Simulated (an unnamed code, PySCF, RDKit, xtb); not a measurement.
# C2HSe+: a search for the lowest isomer

Only the formula C2HSe+ is given (charge +1). Aim: find the structure of lowest free energy at 298.15 K, then its properties.

Plan: many cheap relaxations first (GFN2-xTB), then density-functional screening, relaxation at B3LYP/6-31G*, vibrations and a final energy. The numbers are computed, not measured.

7 further runs of the same task are left out: 7 set aside as unsound or not needed.

### Step 1. Drawing up candidates

A program enumerates the bonding patterns with one Lewis structure each (two rings at most, one unusual centre or charged pair), with their diastereomers. O–O, O–halogen and N–halogen bonds and N–N–N chains are not drawn. That gives 3 candidates.

```
label        SMILES     spin
 c025   [C+]#C[SeH]  singlet
 c248  [CH+]=C=[Se]  singlet
 c819   [C+]#[Se]#C  singlet
```

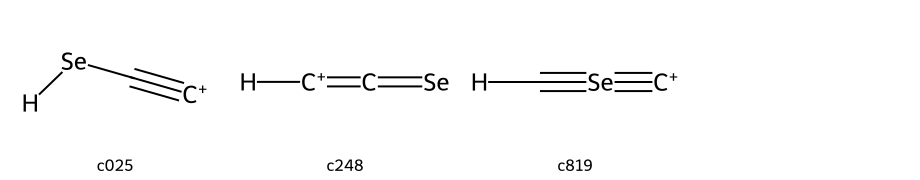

Structural formulas of the candidates.

Candidates are built by distance geometry, with a force field where one applies, in up to four conformers (letters a to d). 6 starts with atoms placed at random are added, to find patterns that the rules miss.

### Step 2. First filter: tight binding

All 9 starts are relaxed the same way. One of them, c001 (atoms placed at random), in full:

The input, start.xyz:

```xyz
4
c001
C     -0.858760    -0.635610     1.337540
C      1.558590    -0.646930     0.877460
Se    -0.328190     1.129750    -0.263000
H     -0.180990     0.374960     1.100510
```

The run is started by

```bash
xtb start.xyz --gfn 2 --opt --chrg 1
```

Standard output (excerpt; [...] marks lines left out):

```text
* xtb version 6.7.1
[...]
          :  # basis functions                  19          :
[...]
          :  # electrons                        14          :
[...]
          :  Hamiltonian                  GFN2-xTB          :
[...]
          :  net charge                          1          :
          :  unpaired electrons                  0          :
[...]
   *** convergence criteria satisfied after 27 iterations ***
[...]
   *** GEOMETRY OPTIMIZATION CONVERGED AFTER 20 ITERATIONS ***
[...]
   *** convergence criteria satisfied after 3 iterations ***
[...]
         ::                     SUMMARY                     ::
         :::::::::::::::::::::::::::::::::::::::::::::::::::::
         :: total energy              -7.300653482870 Eh    ::
         :: gradient norm              0.000388263281 Eh/a0 ::
         :: HOMO-LUMO gap              0.933478115970 eV    ::
         ::.................................................::
         :: SCC energy                -7.381659270113 Eh    ::
         :: -> isotropic ES            0.127136830156 Eh    ::
         :: -> anisotropic ES         -0.002988738880 Eh    ::
         :: -> anisotropic XC          0.010244484199 Eh    ::
         :: -> dispersion             -0.001717140212 Eh    ::
         :: repulsion energy           0.081005787243 Eh    ::
         :: add. restraining           0.000000000000 Eh    ::
         :: total charge               1.000000000000 e     ::
         :::::::::::::::::::::::::::::::::::::::::::::::::::::
[...]
         7        2.0000           -0.6625745             -18.0296 (HOMO)
         8                         -0.6282698             -17.0961 (LUMO)
[...]
     #   Z          covCN         q      C6AA      α(0)
     1   6          2.885     0.039    27.124     8.538
     2   6          1.956    -0.053    32.514     9.208
     3  34          1.954     0.810   210.476    25.280
     4   1          0.926     0.205     1.075     1.621
[...]
     #   Z sym  total        # sym  WBO       # sym  WBO       # sym  WBO
 ---------------------------------------------------------------------------
     1   6      3.859 --     3      1.472     2      1.470     4      0.918
     2   6      2.805 --     1      1.470     3      1.318
     3  34      2.815 --     1      1.472     2      1.318
     4   1      0.958 --     1      0.918
 ---------------------------------------------------------------------------
[...]
molecular dipole:
                 x           y           z       tot (Debye)
 q only:       -0.280       1.274       0.057
   full:       -0.729       1.375       0.271       4.016
molecular quadrupole (traceless):
[...]
          | TOTAL ENERGY               -7.300653482870 Eh   |
          | GRADIENT NORM               0.000388263281 Eh/α |
          | HOMO-LUMO GAP               0.933478115970 eV   |
           -------------------------------------------------
[...]
```

### Step 3. Distinct minima at GFN2-xTB

9 of the 9 relaxations converged; 5 ended on a minimum already found. 4 distinct structures remain:

```
label             start     SMILES after     spin  energy (kcal/mol)
c248a  drawn and random     [CH+]=C=[Se]  singlet                0.0
 c332            random  [C]1[CH][Se]1 ‡  singlet               38.0
c025a  drawn and random      [C+]#C[SeH]  singlet               67.4
c819a             drawn      [C+]#[Se]#C  singlet              141.8
```

‡ marks the bonded skeleton alone, with all bonds drawn single: no Lewis structure was assigned that passes a check against the bond lengths.

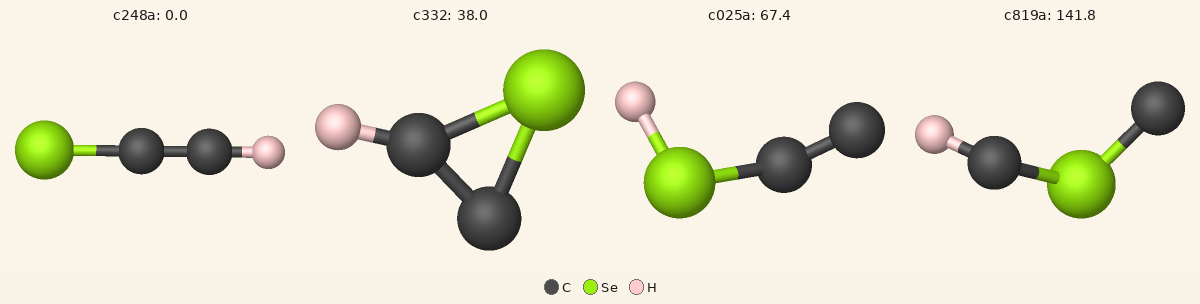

The 4 lowest minima that did not fall apart, with their GFN2-xTB energies in kcal/mol.

### Step 4. Second filter: single points

A choice of the minima (the low ones first, few conformers of a pattern, up to a cap) and the lowest that fell apart get a single point at r2SCAN-D4/def2-SVP on the tight-binding geometry, and one at HF/STO-3G for comparison. The lowest singlets are also tried as triplets at the same geometry (label ending in t). The first, c248a:

The input, input.yaml:

```yaml
crystal:
  periodic: [false, false, false]
  atoms:
    - {symbol: C, position_ang: [-2.372687, 1.898911, -0.463809]}
    - {symbol: C, position_ang: [-2.057886, 0.756423, -0.160773]}
    - {symbol: Se, position_ang: [-1.610525, -0.873602, 0.270964]}
    - {symbol: H, position_ang: [-2.646282, 2.890722, -0.726821]}
basis:
  gaussian:
    orbitals: def2-SVP
total_charge: 1
magnetization:
  spin_polarized: false
  initial_magnetization: 0
hamiltonian:
  xc: r2scan
  dispersion: d4
scf:
  lower_state_search: "off"
```

The run is started by

```bash
dft run input.yaml --threads 1 --pin off --max-ram 2610MiB --events-out events.jsonl --progress --plain --runs-dir runs
```

Standard output (excerpt; [...] marks lines left out):

```text
Warning: RAYON_NUM_THREADS=1 ignored (pool sized by the plan → 1); use --threads N
Functional definition: r2SCAN
  name "r2SCAN"
[...]
720 factors; their error is unknown
[...]
mean field -67415.97389303 eV, -2477.4913443804 hartree, gradient 2.8e-6 eV, S^2 0.000000; 0 other end points of the search recorded, 0 dependent functions left out
reference -67415.97389938 eV, -2477.4913446139 hartree; 23, 23 occupied and 42, 42 virtual orbitals, 720 factors
Total energy: -67415.98703679 eV, -2477.4918274049 hartree
Checks for a lower state left out: stability, starts, cluster_reference, orbital_swaps, neighbouring_geometries, increment
```

It took 4.8 s on 1 thread of Arm Neoverse V2, shared host.

Relative energies in kcal/mol, each column from its lowest structure that stays in one piece:

```
 label           SMILES     spin  GFN2-xTB  HF/STO-3G  r2SCAN-D4/def2-SVP
c248at     [CH+]=C=[Se]  triplet         –          –                 0.0
 c248a     [CH+]=C=[Se]  singlet       0.0        0.0                28.3
  c332  [C]1[CH][Se]1 ‡  singlet      38.0       28.8                43.9
 c332t  [C]1[CH][Se]1 ‡  triplet         –          –                45.5
c025at      [C+]#C[SeH]  triplet         –          –                78.8
 c025a      [C+]#C[SeH]  singlet      67.4       82.7                91.4
 c819a      [C+]#[Se]#C  singlet     141.8      142.7               154.0
```

‡ marks the bonded skeleton alone, with all bonds drawn single: no Lewis structure was assigned that passes a check against the bond lengths.

### Step 5. Third filter: density-functional geometries

3 candidates are relaxed at B3LYP/6-31G* (chosen among the lowest in one piece, with other spins of them). The first, c248at:

The input, input.yaml:

```yaml
basis:
  gaussian: {orbitals: 6-31G_st_-spherical.json}
crystal:
  periodic: [false, false, false]
  atoms:
    - {symbol: C, position_ang: [-2.372687, 1.898911, -0.463809]}
    - {symbol: C, position_ang: [-2.057886, 0.756423, -0.160773]}
    - {symbol: Se, position_ang: [-1.610525, -0.873602, 0.270964]}
    - {symbol: H, position_ang: [-2.646282, 2.890722, -0.726821]}
magnetization: {spin_polarized: true, initial_magnetization: 2}
total_charge: 1
relax: {f_tol: 0.003}
hamiltonian: {xc: {name: B3LYP}}
```

The basis set 6-31G* is read from a file made from the Basis Set Exchange's data (not shown).

The run is started by

```bash
dft run input.yaml --threads 1 --pin off --max-ram 2610MiB --events-out events.jsonl --progress --plain --runs-dir runs
```

Standard output (excerpt; [...] marks lines left out):

```text
Warning: RAYON_NUM_THREADS=1 ignored (pool sized by the plan → 1); use --threads N
[...]
Functional definition: B3LYP
  name "B3LYP"
[...]
696 factors; integrals over basis functions are off by at most 2.6e-4 eV
[...]
mean field -67421.01798711 eV, -2477.6767114190 hartree, gradient 2.2e-5 eV, S^2 2.034675; 0 other end points of the search recorded, 0 dependent functions left out
[...]
reference -67421.01817412 eV, -2477.6767182915 hartree; 24, 22 occupied and 38, 40 virtual orbitals, 696 factors
relax step   1: F+E_penalty+E_count = -67421.01798711 eV  Δ(F+E_penalty+E_count) = +0.000e0 eV  max|allowed force component| = 2.259e0 eV/Å  Δτ_max = 0.0000 Å  (30 SCF iters, accepted)
[...]
relax step   3: F+E_penalty+E_count = -67421.05155788 eV  Δ(F+E_penalty+E_count) = -2.502e-3 eV  max|allowed force component| = 4.121e-2 eV/Å  Δτ_max = 0.0058 Å  (37 SCF iters, accepted)
[...]
relax step   4: F+E_penalty+E_count = -67421.05156640 eV  Δ(F+E_penalty+E_count) = -8.524e-6 eV  max|allowed force component| = 1.144e-3 eV/Å  Δτ_max = 0.0003 Å  (24 SCF iters, accepted)
696 factors; integrals over basis functions are off by at most 2.8e-4 eV
mean field -67421.05156640 eV, -2477.6779454352 hartree, gradient 3.0e-5 eV, S^2 2.040574; 1 other end points of the search recorded, 0 dependent functions left out
[...]
reference -67421.05175394 eV, -2477.6779523269 hartree; 24, 22 occupied and 38, 40 virtual orbitals, 696 factors
Total energy: -67421.05175394 eV, -2477.6779523269 hartree
Atom 0 at    -2.374146     1.903681    -0.465094 Å, force     0.000492    -0.000874     0.000528 eV/Å
Atom 1 at    -2.052810     0.736733    -0.155653 Å, force    -0.001144    -0.000005    -0.000479 eV/Å
Atom 2 at    -1.609109    -0.877885     0.272163 Å, force     0.000376     0.000777    -0.000009 eV/Å
Atom 3 at    -2.651316     2.909925    -0.731854 Å, force     0.000275     0.000102    -0.000040 eV/Å
Dipole moment:    -0.175317     0.636936    -0.168851 e Å
```

Run time: 12 s. Hardware: 1 thread of Arm Neoverse V2, shared host.

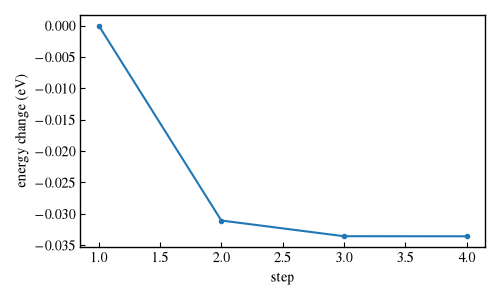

Energy along the run, all evaluated steps.

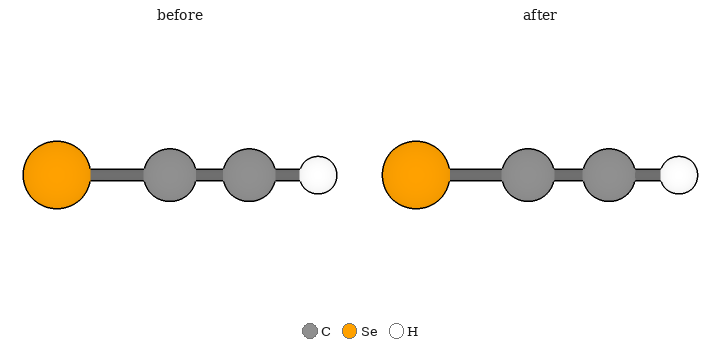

Before and after, at one scale.

After the run. Bond lengths: C1–C2 1.249 Å, C2–Se3 1.728 Å, C1–H4 1.077 Å. Angles: C1–C2–Se3 180.0°, C2–C1–H4 180.0°.

### Step 6. After refinement

```
 label     spin  r2SCAN-D4/def2-SVP (kcal/mol)  B3LYP/6-31G*, relaxed (kcal/mol)   time
c248at  triplet                            0.0                               0.0   12 s
 c248a  singlet                           28.3                              23.8  9.3 s
  c332  singlet                           43.9                              38.8  9.6 s
```

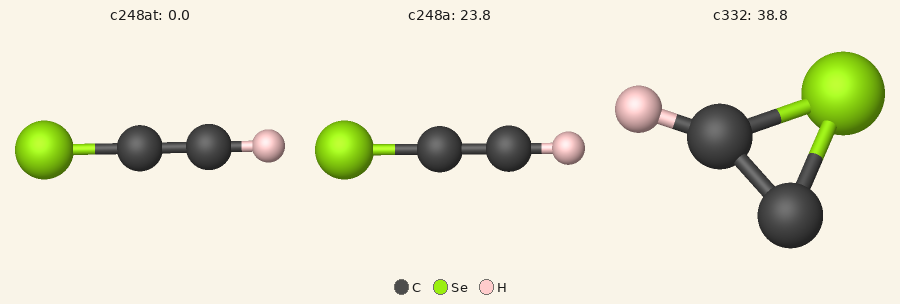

The relaxed structures, with energies at B3LYP/6-31G* in kcal/mol.

### Step 7. Are they minima? Harmonic frequencies

The lowest few in one piece go on as finalists. Harmonic vibrations at B3LYP/6-31G* test each finalist and give the zero-point energy and the thermal terms. The first, c248at:

The input, input.yaml:

```yaml
crystal:
  periodic: [false, false, false]
  atoms:
    - {symbol: C, position_ang: [0.000000, 0.000000, -0.787403]}
    - {symbol: C, position_ang: [0.000000, 0.000000, 0.461908]}
    - {symbol: Se, position_ang: [0.000000, 0.000000, 2.190169]}
    - {symbol: H, position_ang: [0.000000, 0.000000, -1.864674]}
basis:
  gaussian:
    orbitals: 6-31G_st_-spherical.json
total_charge: 1
magnetization:
  spin_polarized: true
  initial_magnetization: 2
hamiltonian:
  xc: {name: B3LYP}
scf:
  lower_state_search: "off"
phonons: {}
```

The basis set 6-31G* is read from a file made from the Basis Set Exchange's data (not shown).

The run is started by

```bash
dft run input.yaml --threads 1 --pin off --max-ram 2610MiB --events-out events.jsonl --progress --plain --runs-dir runs
```

Standard output (excerpt; [...] marks lines left out):

```text
Warning: RAYON_NUM_THREADS=1 ignored (pool sized by the plan → 1); use --threads N
[... 2 set-up lines as earlier in the session ...]
[...]
696 factors; integrals over basis functions are off by at most 3.7e-4 eV
[...]
mean field -67421.05156669 eV, -2477.6779454457 hartree, gradient 6.1e-6 eV, S^2 2.040574; 0 other end points of the search recorded, 0 dependent functions left out
[...]
reference -67421.05175422 eV, -2477.6779523374 hartree; 24, 22 occupied and 38, 40 virtual orbitals, 696 factors
[...]
696 factors; integrals over basis functions are off by at most 3.7e-4 eV
mean field -67421.05155277 eV, -2477.6779449341 hartree, gradient 7.2e-7 eV, S^2 2.040575; 0 other end points of the search recorded, 0 dependent functions left out
[...]
reference -67421.05174030 eV, -2477.6779518258 hartree; 24, 22 occupied and 38, 40 virtual orbitals, 696 factors
[...]
696 factors; integrals over basis functions are off by at most 3.7e-4 eV
mean field -67421.05144730 eV, -2477.6779410584 hartree, gradient 2.4e-6 eV, S^2 2.040571; 0 other end points of the search recorded, 0 dependent functions left out
[...]
reference -67421.05163489 eV, -2477.6779479522 hartree; 24, 22 occupied and 38, 40 virtual orbitals, 696 factors
Total energy: -67421.05175422 eV, -2477.6779523374 hartree
Atom 0 at     0.000000     0.000000    -0.787403 Å, force     0.000000    -0.000000     0.000986 eV/Å
Atom 1 at     0.000000     0.000000     0.461908 Å, force    -0.000000    -0.000000    -0.000389 eV/Å
Atom 2 at     0.000000     0.000000     2.190169 Å, force     0.000000     0.000000    -0.000608 eV/Å
Atom 3 at     0.000000     0.000000    -1.864674 Å, force    -0.000000     0.000000     0.000011 eV/Å
Dipole moment:    -0.000000    -0.000000    -0.681863 e Å
Vibrations: 302.49 302.49 657.61 657.61 671.61 1841.93 3387.58 cm⁻¹, zero-point energy 0.484860 eV
Checks for a lower state left out: stability, starts, cluster_reference, orbital_swaps, neighbouring_geometries, increment
```

Wall time 38 s (1 thread of Arm Neoverse V2, shared host).

### Step 8. Thermal terms of the finalists

At 298.15 K and 1 atm, ideal gas, rigid rotor and harmonic oscillator:

```
 label           SMILES     spin  point group  lowest mode (cm⁻¹)  zero-point (kcal/mol)  G − E (kcal/mol)
c248at     [CH+]=C=[Se]  triplet          C∞v                 302                   11.2              -4.6
 c248a     [CH+]=C=[Se]  singlet          C∞v                 261                   11.3              -3.8
  c332  [C]1[CH][Se]1 ‡  singlet           Cs                 530                   10.8              -5.5
```

‡ marks the bonded skeleton alone, with all bonds drawn single: no Lewis structure was assigned that passes a check against the bond lengths.

### Step 9. Last filter: a higher level

Each finalist gets a single point at CCSD(T)/def2-TZVPP.

c248at, CCSD(T)/def2-TZVPP:

The input, input.yaml:

```yaml
basis:
  gaussian:
    orbitals: def2-TZVPP
crystal:
  periodic: [false, false, false]
  atoms:
    - symbol: C
      position_ang: [0.000000, 0.000000, -0.787403]
    - symbol: C
      position_ang: [0.000000, 0.000000, 0.461908]
    - symbol: Se
      position_ang: [0.000000, 0.000000, 2.190169]
    - symbol: H
      position_ang: [0.000000, 0.000000, -1.864674]
total_charge: 1
magnetization:
  spin_polarized: true
  initial_magnetization: 2
correlation:
  method: ccsd_t
  frozen_orbitals: {Se: 9, C: 1, H: 0}
scf:
  omitted_lower_state_checks: [cluster_reference]
```

The run is started by

```bash
dft run input.yaml --threads 1 --pin off --max-ram 2610MiB --events-out events.jsonl --progress --plain --runs-dir runs
```

Standard output (excerpt; [...] marks lines left out):

```text
Warning: RAYON_NUM_THREADS=1 ignored (pool sized by the plan → 1); use --threads N
Functional definition: HF
  name "HF"
[...]
791 factors; integrals over basis functions are off by at most 1.1e-3 eV
[...]
mean field -67370.60932694 eV, -2475.8242273259 hartree, gradient 6.0e-6 eV, S^2 2.366782; 2 other end points of the search recorded, 0 dependent functions left out
11 core orbitals not correlated: weight in the atoms' cores, before any rotation towards them, 1.000 or more for the frozen orbitals, at most 0.000 for the correlated occupied ones
reference -67370.60932694 eV, -2475.8242273259 hartree; 13, 11 occupied and 100, 102 virtual orbitals, 791 factors
second order -13.01597138 eV of doubles, -0.00000000 eV of singles
cycle   1  -13.15425013 eV  change   -1.4e-1 eV  update   1.2e-1
[...]
cycle  13  -13.94657020 eV  change   -1.5e-6 eV  update   5.8e-6
perturbative correction -0.70992316 eV, -0.0260891950 hartree
Total energy: -67385.26582030 eV, -2476.3628435225 hartree
Checks for a lower state left out: cluster_reference
```

Run time: 21 s. Hardware: 1 thread of Arm Neoverse V2, shared host; peak memory 0.8 GiB.

### Step 10. c248a at CCSD(T)/def2-TZVPP

The input, input.yaml:

```yaml
crystal:
  periodic: [false, false, false]
  atoms:
    - {symbol: C, position_ang: [0.000000, 0.000000, -0.788027]}
    - {symbol: C, position_ang: [0.000000, 0.000000, 0.463866]}
    - {symbol: Se, position_ang: [0.000000, 0.000000, 2.189945]}
    - {symbol: H, position_ang: [0.000000, 0.000000, -1.865783]}
basis:
  gaussian: {orbitals: def2-TZVPP}
total_charge: 1
correlation: {method: ccsd_t, frozen_orbitals: {Se: 9, C: 1, H: 0}}
```

The run is started by

```bash
dft run input.yaml --threads 1 --pin off --max-ram 2610MiB --events-out events.jsonl --progress --plain --runs-dir runs
```

Standard output (excerpt; [...] marks lines left out):

```text
Warning: RAYON_NUM_THREADS=1 ignored (pool sized by the plan → 1); use --threads N
[... 2 set-up lines as earlier in the session ...]
[...]
791 factors; integrals over basis functions are off by at most 1.1e-3 eV
[...]
mean field -67368.61870705 eV, -2475.7510733943 hartree, gradient 1.8e-6 eV, S^2 0.000000; 2 other end points of the search recorded, 0 dependent functions left out; unrestricted orbitals would lower it
[...]
unrestricted determinant -67369.90634891 eV, -2475.7983933598 hartree, S^2 1.1898
11 core orbitals not correlated: weight in the atoms' cores, before any rotation towards them, 1.000 or more for the frozen orbitals, at most 0.000 for the correlated occupied ones
reference -67368.61870705 eV, -2475.7510733943 hartree; 12, 12 occupied and 101, 101 virtual orbitals, 791 factors
second order -14.50254359 eV of doubles, -0.00000000 eV of singles
cycle   1  -14.23133946 eV  change    2.7e-1 eV  update   1.2e-1
[...]
cycle  12  -14.87984975 eV  change   -2.0e-5 eV  update   1.4e-5
perturbative correction -0.87137178 eV, -0.0320223224 hartree
Total energy: -67384.36992858 eV, -2476.3299201089 hartree
```

Run time: 20 s. Hardware: 1 thread of Arm Neoverse V2, shared host.

The reference is strongly spin-contaminated for c248at (⟨S²⟩ 2.37), so the correlated energies there are unreliable.

For c248a, c332 the log finds that unrestricted Hartree-Fock orbitals lie lower, a sign to watch the closed-shell reference there.

### Step 11. Putting it together

Energies in kcal/mol from c248at; G adds the thermal terms to the CCSD(T)/def2-TZVPP energy. The columns left of the relaxed level are at the tight-binding geometries.

```
 label           SMILES     spin  r2SCAN-D4/def2-SVP  B3LYP/6-31G*  HF/def2-TZVPP  MP2/def2-TZVPP  CCSD(T)/def2-TZVPP     G  share at equilibrium     T1
c248at     [CH+]=C=[Se]  triplet                 0.0           0.0            0.0             0.0                 0.0   0.0               100.0 %  0.034
 c248a     [CH+]=C=[Se]  singlet                28.3          23.8           45.9            11.6                20.7  21.4               < 0.1 %  0.019
  c332  [C]1[CH][Se]1 ‡  singlet                43.9          38.8           58.0            17.6                30.2  29.3               < 0.1 %  0.014
```

‡ marks the bonded skeleton alone, with all bonds drawn single: no Lewis structure was assigned that passes a check against the bond lengths.

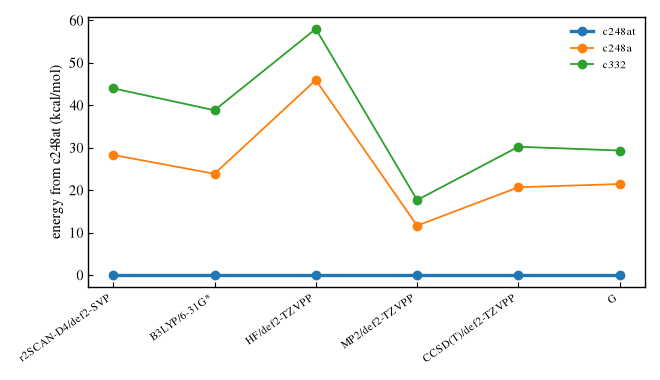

The finalists at each level, measured from c248at.

Lowest found: c248at, `[CH+]=C=[Se]`, a triplet of point group C∞v. Bond lengths: C1–C2 1.249 Å, C2–Se3 1.728 Å, C1–H4 1.077 Å. Angles: C1–C2–Se3 180.0°, C2–C1–H4 180.0°.

```xyz
4

C     0.0000    0.0000   -0.7874
C     0.0000    0.0000    0.4619
Se    0.0000    0.0000    2.1902
H     0.0000    0.0000   -1.8647
```

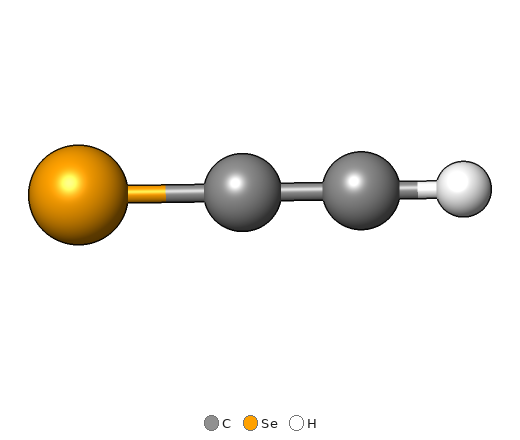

The lowest structure found, seen from a chosen angle (carbon grey, selenium orange, hydrogen white).

(Continued in part 2 of 2.)
